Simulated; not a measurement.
# Unstable phonons of InBi

InBi (space group P6₃/mmc, No. 194), a = 4.182 Å and c = 7.899 Å. The phonons were computed with PBEsol from force constants that density-functional perturbation theory gave on 3 × 3 × 2 wavevectors, at the computed lattice constants.

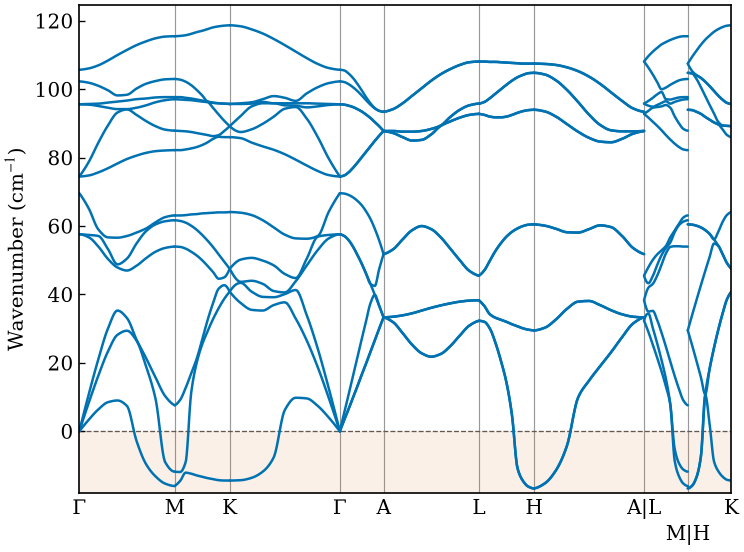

What lies below zero in the plot are imaginary frequencies. Two branches dip below zero; the softest mode has 16.7i cm⁻¹, at H. In the harmonic approximation the energy therefore falls when the atoms are displaced along that mode, so this structure of InBi isn't a minimum of the energy with PBEsol. Interpolated over the whole Brillouin zone, roughly 4 % of the modes are imaginary. So small an imaginary frequency can change sign with the volume or the settings.

The structure was drawn up for calculations; no measured crystal of this kind stands behind it.

The run (DFPT phonons, PBEsol, InBi, 4 atoms, k-mesh 12×12×6, cutoff 420 eV, q-mesh 3×3×2) took 7.1 min on 4 threads of Intel Xeon 6975P-C (Granite Rapids), shared host.
